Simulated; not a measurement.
## Molecular dynamics of ZrH$_{2}$ClO$_{2}$F (part 1 of 3)

- system: ZrH$_{2}$ClO$_{2}$F
- method: RKS PBE0-D4/def2-SVP

It belongs to a series of runs on one base structure; here: dynamics from the start. Figures and captions count atoms from 1; the log counts them from 0 in places.

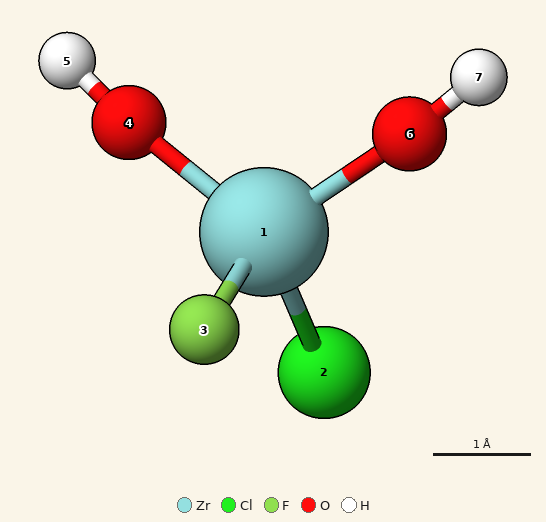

*The input geometry (ball-and-stick view, seen at a tilt; atoms are numbered from 1 in the order of the input). Sticks mark near contacts.*

The input
```yaml
crystal:
  periodic: [false, false, false]
  atoms:
    - { symbol: Zr, position_ang: [-0.084279, -0.045734, 0.119071] }
    - { symbol: Cl, position_ang: [0.123731, 0.272591, 2.461088] }
    - { symbol: F, position_ang: [1.64165, -0.016335, -0.691835] }
    - { symbol: O, position_ang: [-1.131447, 1.360311, -0.615648] }
    - { symbol: H, position_ang: [-1.72703, 2.002618, -0.999794] }
    - { symbol: O, position_ang: [-0.891159, -1.73422, -0.213843] }
    - { symbol: H, position_ang: [-1.376766, -2.535631, -0.40554] }
basis:
  gaussian: { orbitals: def2-SVP }
hamiltonian:
  xc: pbe0
  dispersion: d4
md:
  timestep: 0.5
  n_steps: 250
  ensemble: nve
  temperature: 300.0
  initial_velocities: maxwell_boltzmann
  seed: 705226
```

Hardware: 2 threads of Arm Neoverse V1, 24 GiB of memory available, shared host.

Launched with:
```bash
dft run input.yaml --threads 2 --pin off --max-ram 3072MiB --backend cpu --events-out ev --progress --plain --runs-dir out
```

Output
```
Engine: dft, aarch64-unknown-linux-gnu
Functional definition: PBE0
  parameter a = 0.25
  parameter kappa = 0.804
  parameter beta = 0.06672455060314922
  exchange = (1 - a)*pbe_x(kappa = kappa, mu = beta*pi^2/3) + a*exact_x
  correlation = pbe_c(beta = beta)
1049 factors; integrals over basis functions are off by at most 2.2e-4 eV
mean field evaluation 1: about -20623.3696 eV, gradient 7.9e1 eV
mean field evaluation 2: about -20573.4149 eV, gradient 1.8e2 eV
mean field evaluation 4: about -20634.0822 eV, gradient 6.4e0 eV
mean field evaluation 8: about -20634.2126 eV, gradient 6.0e-1 eV
mean field evaluation 16: about -20634.2133 eV, gradient 3.2e-5 eV
mean field -20634.21334444 eV, -758.2933540360 hartree, gradient 1.2e-5 eV, S^2 0.000000; 0 other end points of the search recorded, 0 dependent functions left out
the calculation of the forces begins
reference -20634.21340696 eV, -758.2933563335 hartree; 28, 28 occupied and 73, 73 virtual orbitals, 1049 factors
md step     0: t =     0.00 fs  T =   300.0 K  F+E_penalty+E_count = -20634.34761199 eV  E_kin = 0.193890 eV  conserved = -20634.15372199 eV  (29 SCF iters)
these checks for a lower state are left out or cut short: starts, cluster_reference, orbital_swaps, neighbouring_geometries, increment
1049 factors; integrals over basis functions are off by at most 2.2e-4 eV
mean field -20634.21143572 eV, -758.2932838917 hartree, gradient 1.2e-5 eV, S^2 0.000000; 0 other end points of the search recorded, 0 dependent functions left out
the calculation of the forces begins
reference -20634.21149824 eV, -758.2932861895 hartree; 28, 28 occupied and 73, 73 virtual orbitals, 1049 factors
md step     1: t =     0.50 fs  T =   297.1 K  F+E_penalty+E_count = -20634.34571053 eV  E_kin = 0.192035 eV  conserved = -20634.15367565 eV  (31 SCF iters, 3 dispersion substeps)
[... from here on the SCF iterations and repeated set-up lines of each step are left out, up to the last step ...]
md step     2: t =     1.00 fs  T =   289.8 K  F+E_penalty+E_count = -20634.34080429 eV  E_kin = 0.187266 eV  conserved = -20634.15353837 eV  (32 SCF iters, 3 dispersion substeps)
md step     3: t =     1.50 fs  T =   281.1 K  F+E_penalty+E_count = -20634.33504692 eV  E_kin = 0.181659 eV  conserved = -20634.15338799 eV  (32 SCF iters, 3 dispersion substeps)
md step     4: t =     2.00 fs  T =   274.6 K  F+E_penalty+E_count = -20634.33078312 eV  E_kin = 0.177474 eV  conserved = -20634.15330957 eV  (32 SCF iters, 3 dispersion substeps)
md step     5: t =     2.50 fs  T =   272.2 K  F+E_penalty+E_count = -20634.32924431 eV  E_kin = 0.175900 eV  conserved = -20634.15334437 eV  (32 SCF iters, 3 dispersion substeps)
md step     6: t =     3.00 fs  T =   273.0 K  F+E_penalty+E_count = -20634.32991095 eV  E_kin = 0.176444 eV  conserved = -20634.15346735 eV  (32 SCF iters, 3 dispersion substeps)
md step     7: t =     3.50 fs  T =   274.3 K  F+E_penalty+E_count = -20634.33088510 eV  E_kin = 0.177278 eV  conserved = -20634.15360697 eV  (32 SCF iters, 3 dispersion substeps)
md step     8: t =     4.00 fs  T =   272.8 K  F+E_penalty+E_count = -20634.32998492 eV  E_kin = 0.176296 eV  conserved = -20634.15368849 eV  (32 SCF iters, 3 dispersion substeps)
md step     9: t =     4.50 fs  T =   266.5 K  F+E_penalty+E_count = -20634.32590717 eV  E_kin = 0.172236 eV  conserved = -20634.15367077 eV  (32 SCF iters, 3 dispersion substeps)
md step    10: t =     5.00 fs  T =   255.8 K  F+E_penalty+E_count = -20634.31887953 eV  E_kin = 0.165318 eV  conserved = -20634.15356202 eV  (32 SCF iters, 3 dispersion substeps)
md step    11: t =     5.50 fs  T =   243.1 K  F+E_penalty+E_count = -20634.31054015 eV  E_kin = 0.157125 eV  conserved = -20634.15341539 eV  (32 SCF iters, 3 dispersion substeps)
md step    12: t =     6.00 fs  T =   231.8 K  F+E_penalty+E_count = -20634.30311364 eV  E_kin = 0.149808 eV  conserved = -20634.15330612 eV  (32 SCF iters, 3 dispersion substeps)
md step    13: t =     6.50 fs  T =   224.3 K  F+E_penalty+E_count = -20634.29825115 eV  E_kin = 0.144957 eV  conserved = -20634.15329415 eV  (32 SCF iters, 3 dispersion substeps)
md step    14: t =     7.00 fs  T =   220.8 K  F+E_penalty+E_count = -20634.29611894 eV  E_kin = 0.142731 eV  conserved = -20634.15338803 eV  (32 SCF iters, 3 dispersion substeps)
md step    15: t =     7.50 fs  T =   219.3 K  F+E_penalty+E_count = -20634.29527819 eV  E_kin = 0.141743 eV  conserved = -20634.15353544 eV  (32 SCF iters, 3 dispersion substeps)
md step    16: t =     8.00 fs  T =   216.4 K  F+E_penalty+E_count = -20634.29348947 eV  E_kin = 0.139838 eV  conserved = -20634.15365120 eV  (32 SCF iters, 3 dispersion substeps)
md step    17: t =     8.50 fs  T =   209.4 K  F+E_penalty+E_count = -20634.28901147 eV  E_kin = 0.135344 eV  conserved = -20634.15366725 eV  (32 SCF iters, 3 dispersion substeps)
md step    18: t =     9.00 fs  T =   198.2 K  F+E_penalty+E_count = -20634.28164077 eV  E_kin = 0.128069 eV  conserved = -20634.15357175 eV  (29 SCF iters, 3 dispersion substeps)
md step    19: t =     9.50 fs  T =   184.8 K  F+E_penalty+E_count = -20634.27288341 eV  E_kin = 0.119466 eV  conserved = -20634.15341748 eV  (32 SCF iters, 3 dispersion substeps)
md step    20: t =    10.00 fs  T =   173.1 K  F+E_penalty+E_count = -20634.26513981 eV  E_kin = 0.111848 eV  conserved = -20634.15329165 eV  (32 SCF iters, 3 dispersion substeps)
md step    21: t =    10.50 fs  T =   165.7 K  F+E_penalty+E_count = -20634.26036745 eV  E_kin = 0.107104 eV  conserved = -20634.15326374 eV  (25 SCF iters, 3 dispersion substeps)
md step    22: t =    11.00 fs  T =   163.5 K  F+E_penalty+E_count = -20634.25901430 eV  E_kin = 0.105670 eV  conserved = -20634.15334448 eV  (25 SCF iters, 3 dispersion substeps)
md step    23: t =    11.50 fs  T =   164.6 K  F+E_penalty+E_count = -20634.25984453 eV  E_kin = 0.106361 eV  conserved = -20634.15348386 eV  (32 SCF iters, 3 dispersion substeps)
md step    24: t =    12.00 fs  T =   165.7 K  F+E_penalty+E_count = -20634.26069616 eV  E_kin = 0.107091 eV  conserved = -20634.15360551 eV  (32 SCF iters, 3 dispersion substeps)
md step    25: t =    12.50 fs  T =   164.0 K  F+E_penalty+E_count = -20634.25966153 eV  E_kin = 0.106013 eV  conserved = -20634.15364826 eV  (32 SCF iters, 3 dispersion substeps)
md step    26: t =    13.00 fs  T =   158.5 K  F+E_penalty+E_count = -20634.25604489 eV  E_kin = 0.102452 eV  conserved = -20634.15359301 eV  (32 SCF iters, 3 dispersion substeps)
md step    27: t =    13.50 fs  T =   150.4 K  F+E_penalty+E_count = -20634.25067241 eV  E_kin = 0.097205 eV  conserved = -20634.15346768 eV  (32 SCF iters, 3 dispersion substeps)
md step    28: t =    14.00 fs  T =   142.5 K  F+E_penalty+E_count = -20634.24545944 eV  E_kin = 0.092124 eV  conserved = -20634.15333552 eV  (25 SCF iters, 3 dispersion substeps)
md step    29: t =    14.50 fs  T =   138.0 K  F+E_penalty+E_count = -20634.24242482 eV  E_kin = 0.089157 eV  conserved = -20634.15326755 eV  (25 SCF iters, 3 dispersion substeps)
md step    30: t =    15.00 fs  T =   138.2 K  F+E_penalty+E_count = -20634.24259626 eV  E_kin = 0.089291 eV  conserved = -20634.15330499 eV  (25 SCF iters, 3 dispersion substeps)
md step    31: t =    15.50 fs  T =   142.3 K  F+E_penalty+E_count = -20634.24538629 eV  E_kin = 0.091955 eV  conserved = -20634.15343172 eV  (25 SCF iters, 3 dispersion substeps)
md step    32: t =    16.00 fs  T =   147.4 K  F+E_penalty+E_count = -20634.24884843 eV  E_kin = 0.095269 eV  conserved = -20634.15357907 eV  (32 SCF iters, 3 dispersion substeps)
md step    33: t =    16.50 fs  T =   150.2 K  F+E_penalty+E_count = -20634.25073166 eV  E_kin = 0.097067 eV  conserved = -20634.15366422 eV  (32 SCF iters, 3 dispersion substeps)
md step    34: t =    17.00 fs  T =   148.7 K  F+E_penalty+E_count = -20634.24974620 eV  E_kin = 0.096107 eV  conserved = -20634.15363887 eV  (32 SCF iters, 3 dispersion substeps)
md step    35: t =    17.50 fs  T =   143.6 K  F+E_penalty+E_count = -20634.24629890 eV  E_kin = 0.092781 eV  conserved = -20634.15351825 eV  (32 SCF iters, 3 dispersion substeps)
md step    36: t =    18.00 fs  T =   137.5 K  F+E_penalty+E_count = -20634.24225530 eV  E_kin = 0.088882 eV  conserved = -20634.15337309 eV  (25 SCF iters, 3 dispersion substeps)
md step    37: t =    18.50 fs  T =   133.9 K  F+E_penalty+E_count = -20634.23985512 eV  E_kin = 0.086568 eV  conserved = -20634.15328755 eV  (26 SCF iters, 3 dispersion substeps)
md step    38: t =    19.00 fs  T =   134.8 K  F+E_penalty+E_count = -20634.24042321 eV  E_kin = 0.087115 eV  conserved = -20634.15330843 eV  (26 SCF iters, 3 dispersion substeps)
md step    39: t =    19.50 fs  T =   139.6 K  F+E_penalty+E_count = -20634.24364696 eV  E_kin = 0.090227 eV  conserved = -20634.15341969 eV  (30 SCF iters, 3 dispersion substeps)
md step    40: t =    20.00 fs  T =   145.8 K  F+E_penalty+E_count = -20634.24780971 eV  E_kin = 0.094252 eV  conserved = -20634.15355807 eV  (26 SCF iters, 3 dispersion substeps)
md step    41: t =    20.50 fs  T =   150.2 K  F+E_penalty+E_count = -20634.25075761 eV  E_kin = 0.097105 eV  conserved = -20634.15365277 eV  (25 SCF iters, 3 dispersion substeps)
md step    42: t =    21.00 fs  T =   150.6 K  F+E_penalty+E_count = -20634.25100286 eV  E_kin = 0.097343 eV  conserved = -20634.15366002 eV  (33 SCF iters, 3 dispersion substeps)
md step    43: t =    21.50 fs  T =   146.7 K  F+E_penalty+E_count = -20634.24841842 eV  E_kin = 0.094840 eV  conserved = -20634.15357865 eV  (25 SCF iters, 3 dispersion substeps)
md step    44: t =    22.00 fs  T =   140.5 K  F+E_penalty+E_count = -20634.24426238 eV  E_kin = 0.090814 eV  conserved = -20634.15344858 eV  (24 SCF iters, 3 dispersion substeps)
md step    45: t =    22.50 fs  T =   134.9 K  F+E_penalty+E_count = -20634.24054898 eV  E_kin = 0.087213 eV  conserved = -20634.15333557 eV  (25 SCF iters, 3 dispersion substeps)
md step    46: t =    23.00 fs  T =   132.6 K  F+E_penalty+E_count = -20634.23902010 eV  E_kin = 0.085718 eV  conserved = -20634.15330187 eV  (25 SCF iters, 3 dispersion substeps)
md step    47: t =    23.50 fs  T =   134.3 K  F+E_penalty+E_count = -20634.24018664 eV  E_kin = 0.086816 eV  conserved = -20634.15337107 eV  (25 SCF iters, 3 dispersion substeps)
md step    48: t =    24.00 fs  T =   138.4 K  F+E_penalty+E_count = -20634.24297698 eV  E_kin = 0.089468 eV  conserved = -20634.15350910 eV  (25 SCF iters, 3 dispersion substeps)
md step    49: t =    24.50 fs  T =   141.8 K  F+E_penalty+E_count = -20634.24526959 eV  E_kin = 0.091630 eV  conserved = -20634.15363936 eV  (25 SCF iters, 3 dispersion substeps)
md step    50: t =    25.00 fs  T =   141.4 K  F+E_penalty+E_count = -20634.24506765 eV  E_kin = 0.091381 eV  conserved = -20634.15368703 eV  (32 SCF iters, 3 dispersion substeps)
md step    51: t =    25.50 fs  T =   136.2 K  F+E_penalty+E_count = -20634.24164436 eV  E_kin = 0.088021 eV  conserved = -20634.15362377 eV  (25 SCF iters, 3 dispersion substeps)
md step    52: t =    26.00 fs  T =   127.6 K  F+E_penalty+E_count = -20634.23597450 eV  E_kin = 0.082489 eV  conserved = -20634.15348588 eV  (25 SCF iters, 3 dispersion substeps)
md step    53: t =    26.50 fs  T =   118.9 K  F+E_penalty+E_count = -20634.23017976 eV  E_kin = 0.076827 eV  conserved = -20634.15335238 eV  (25 SCF iters, 3 dispersion substeps)
md step    54: t =    27.00 fs  T =   113.0 K  F+E_penalty+E_count = -20634.22631493 eV  E_kin = 0.073017 eV  conserved = -20634.15329801 eV  (25 SCF iters, 3 dispersion substeps)
md step    55: t =    27.50 fs  T =   111.2 K  F+E_penalty+E_count = -20634.22522598 eV  E_kin = 0.071878 eV  conserved = -20634.15334767 eV  (25 SCF iters, 3 dispersion substeps)
md step    56: t =    28.00 fs  T =   112.5 K  F+E_penalty+E_count = -20634.22615686 eV  E_kin = 0.072690 eV  conserved = -20634.15346695 eV  (26 SCF iters, 3 dispersion substeps)
md step    57: t =    28.50 fs  T =   114.0 K  F+E_penalty+E_count = -20634.22726554 eV  E_kin = 0.073677 eV  conserved = -20634.15358857 eV  (25 SCF iters, 3 dispersion substeps)
md step    58: t =    29.00 fs  T =   113.0 K  F+E_penalty+E_count = -20634.22665889 eV  E_kin = 0.073008 eV  conserved = -20634.15365132 eV  (24 SCF iters, 3 dispersion substeps)
md step    59: t =    29.50 fs  T =   107.9 K  F+E_penalty+E_count = -20634.22335389 eV  E_kin = 0.069728 eV  conserved = -20634.15362627 eV  (25 SCF iters, 3 dispersion substeps)
md step    60: t =    30.00 fs  T =    99.4 K  F+E_penalty+E_count = -20634.21774096 eV  E_kin = 0.064216 eV  conserved = -20634.15352489 eV  (25 SCF iters, 3 dispersion substeps)
md step    61: t =    30.50 fs  T =    89.8 K  F+E_penalty+E_count = -20634.21140365 eV  E_kin = 0.058010 eV  conserved = -20634.15339415 eV  (25 SCF iters, 3 dispersion substeps)
md step    62: t =    31.00 fs  T =    82.1 K  F+E_penalty+E_count = -20634.20637539 eV  E_kin = 0.053076 eV  conserved = -20634.15329926 eV  (25 SCF iters, 3 dispersion substeps)
md step    63: t =    31.50 fs  T =    78.6 K  F+E_penalty+E_count = -20634.20412104 eV  E_kin = 0.050828 eV  conserved = -20634.15329327 eV  (30 SCF iters, 3 dispersion substeps)
md step    64: t =    32.00 fs  T =    79.4 K  F+E_penalty+E_count = -20634.20472586 eV  E_kin = 0.051341 eV  conserved = -20634.15338439 eV  (25 SCF iters, 3 dispersion substeps)
md step    65: t =    32.50 fs  T =    82.4 K  F+E_penalty+E_count = -20634.20678374 eV  E_kin = 0.053259 eV  conserved = -20634.15352457 eV  (25 SCF iters, 3 dispersion substeps)
md step    66: t =    33.00 fs  T =    84.3 K  F+E_penalty+E_count = -20634.20814361 eV  E_kin = 0.054510 eV  conserved = -20634.15363359 eV  (26 SCF iters, 3 dispersion substeps)
md step    67: t =    33.50 fs  T =    82.8 K  F+E_penalty+E_count = -20634.20713908 eV  E_kin = 0.053492 eV  conserved = -20634.15364659 eV  (26 SCF iters, 3 dispersion substeps)
md step    68: t =    34.00 fs  T =    77.4 K  F+E_penalty+E_count = -20634.20357783 eV  E_kin = 0.050024 eV  conserved = -20634.15355432 eV  (25 SCF iters, 3 dispersion substeps)
md step    69: t =    34.50 fs  T =    70.4 K  F+E_penalty+E_count = -20634.19888010 eV  E_kin = 0.045470 eV  conserved = -20634.15340986 eV  (25 SCF iters, 3 dispersion substeps)
md step    70: t =    35.00 fs  T =    64.9 K  F+E_penalty+E_count = -20634.19526667 eV  E_kin = 0.041970 eV  conserved = -20634.15329628 eV  (26 SCF iters, 3 dispersion substeps)
md step    71: t =    35.50 fs  T =    63.8 K  F+E_penalty+E_count = -20634.19449008 eV  E_kin = 0.041215 eV  conserved = -20634.15327521 eV  (26 SCF iters, 3 dispersion substeps)
md step    72: t =    36.00 fs  T =    67.4 K  F+E_penalty+E_count = -20634.19688667 eV  E_kin = 0.043535 eV  conserved = -20634.15335158 eV  (26 SCF iters, 3 dispersion substeps)
md step    73: t =    36.50 fs  T =    74.0 K  F+E_penalty+E_count = -20634.20128686 eV  E_kin = 0.047809 eV  conserved = -20634.15347739 eV  (24 SCF iters, 3 dispersion substeps)
md step    74: t =    37.00 fs  T =    80.7 K  F+E_penalty+E_count = -20634.20574009 eV  E_kin = 0.052155 eV  conserved = -20634.15358542 eV  (26 SCF iters, 3 dispersion substeps)
md step    75: t =    37.50 fs  T =    85.0 K  F+E_penalty+E_count = -20634.20855525 eV  E_kin = 0.054931 eV  conserved = -20634.15362472 eV  (26 SCF iters, 3 dispersion substeps)
md step    76: t =    38.00 fs  T =    85.9 K  F+E_penalty+E_count = -20634.20910801 eV  E_kin = 0.055529 eV  conserved = -20634.15357907 eV  (26 SCF iters, 3 dispersion substeps)
md step    77: t =    38.50 fs  T =    84.5 K  F+E_penalty+E_count = -20634.20810289 eV  E_kin = 0.054633 eV  conserved = -20634.15347038 eV  (25 SCF iters, 3 dispersion substeps)
md step    78: t =    39.00 fs  T =    83.4 K  F+E_penalty+E_count = -20634.20722552 eV  E_kin = 0.053874 eV  conserved = -20634.15335134 eV  (26 SCF iters, 3 dispersion substeps)
md step    79: t =    39.50 fs  T =    85.1 K  F+E_penalty+E_count = -20634.20831099 eV  E_kin = 0.055025 eV  conserved = -20634.15328573 eV  (26 SCF iters, 3 dispersion substeps)
md step    80: t =    40.00 fs  T =    91.4 K  F+E_penalty+E_count = -20634.21235584 eV  E_kin = 0.059040 eV  conserved = -20634.15331612 eV  (25 SCF iters, 3 dispersion substeps)
md step    81: t =    40.50 fs  T =   101.3 K  F+E_penalty+E_count = -20634.21887643 eV  E_kin = 0.065442 eV  conserved = -20634.15343423 eV  (26 SCF iters, 3 dispersion substeps)
md step    82: t =    41.00 fs  T =   112.1 K  F+E_penalty+E_count = -20634.22605288 eV  E_kin = 0.072475 eV  conserved = -20634.15357812 eV  (25 SCF iters, 3 dispersion substeps)
md step    83: t =    41.50 fs  T =   120.7 K  F+E_penalty+E_count = -20634.23168188 eV  E_kin = 0.078015 eV  conserved = -20634.15366681 eV  (33 SCF iters, 3 dispersion substeps)
md step    84: t =    42.00 fs  T =   125.0 K  F+E_penalty+E_count = -20634.23441810 eV  E_kin = 0.080769 eV  conserved = -20634.15364893 eV  (32 SCF iters, 3 dispersion substeps)
md step    85: t =    42.50 fs  T =   125.3 K  F+E_penalty+E_count = -20634.23455009 eV  E_kin = 0.081013 eV  conserved = -20634.15353671 eV  (33 SCF iters, 3 dispersion substeps)
md step    86: t =    43.00 fs  T =   124.4 K  F+E_penalty+E_count = -20634.23380926 eV  E_kin = 0.080410 eV  conserved = -20634.15339894 eV  (30 SCF iters, 3 dispersion substeps)
md step    87: t =    43.50 fs  T =   125.3 K  F+E_penalty+E_count = -20634.23432041 eV  E_kin = 0.081003 eV  conserved = -20634.15331733 eV  (25 SCF iters, 3 dispersion substeps)
md step    88: t =    44.00 fs  T =   130.0 K  F+E_penalty+E_count = -20634.23735241 eV  E_kin = 0.084016 eV  conserved = -20634.15333596 eV  (25 SCF iters, 3 dispersion substeps)
md step    89: t =    44.50 fs  T =   138.0 K  F+E_penalty+E_count = -20634.24263626 eV  E_kin = 0.089198 eV  conserved = -20634.15343831 eV  (26 SCF iters, 3 dispersion substeps)
md step    90: t =    45.00 fs  T =   147.0 K  F+E_penalty+E_count = -20634.24859992 eV  E_kin = 0.095035 eV  conserved = -20634.15356539 eV  (32 SCF iters, 3 dispersion substeps)
md step    91: t =    45.50 fs  T =   154.1 K  F+E_penalty+E_count = -20634.25326714 eV  E_kin = 0.099614 eV  conserved = -20634.15365330 eV  (32 SCF iters, 3 dispersion substeps)
md step    92: t =    46.00 fs  T =   157.2 K  F+E_penalty+E_count = -20634.25525446 eV  E_kin = 0.101592 eV  conserved = -20634.15366288 eV  (32 SCF iters, 3 dispersion substeps)
md step    93: t =    46.50 fs  T =   156.0 K  F+E_penalty+E_count = -20634.25439636 eV  E_kin = 0.100805 eV  conserved = -20634.15359139 eV  (32 SCF iters, 3 dispersion substeps)
md step    94: t =    47.00 fs  T =   152.1 K  F+E_penalty+E_count = -20634.25179302 eV  E_kin = 0.098321 eV  conserved = -20634.15347184 eV  (32 SCF iters, 3 dispersion substeps)
md step    95: t =    47.50 fs  T =   148.4 K  F+E_penalty+E_count = -20634.24928602 eV  E_kin = 0.095923 eV  conserved = -20634.15336286 eV  (32 SCF iters, 3 dispersion substeps)
md step    96: t =    48.00 fs  T =   147.3 K  F+E_penalty+E_count = -20634.24853953 eV  E_kin = 0.095215 eV  conserved = -20634.15332481 eV  (32 SCF iters, 3 dispersion substeps)
md step    97: t =    48.50 fs  T =   149.7 K  F+E_penalty+E_count = -20634.25011481 eV  E_kin = 0.096729 eV  conserved = -20634.15338556 eV  (33 SCF iters, 3 dispersion substeps)
md step    98: t =    49.00 fs  T =   154.0 K  F+E_penalty+E_count = -20634.25306150 eV  E_kin = 0.099545 eV  conserved = -20634.15351655 eV  (32 SCF iters, 3 dispersion substeps)
```

Cost: the PBE0-D4/def2-SVP dynamics run behind this (7 atoms in its input) took 15 min (wall time) on 2 threads of Arm Neoverse V1. The machine was shared with other jobs. The program was a development build.
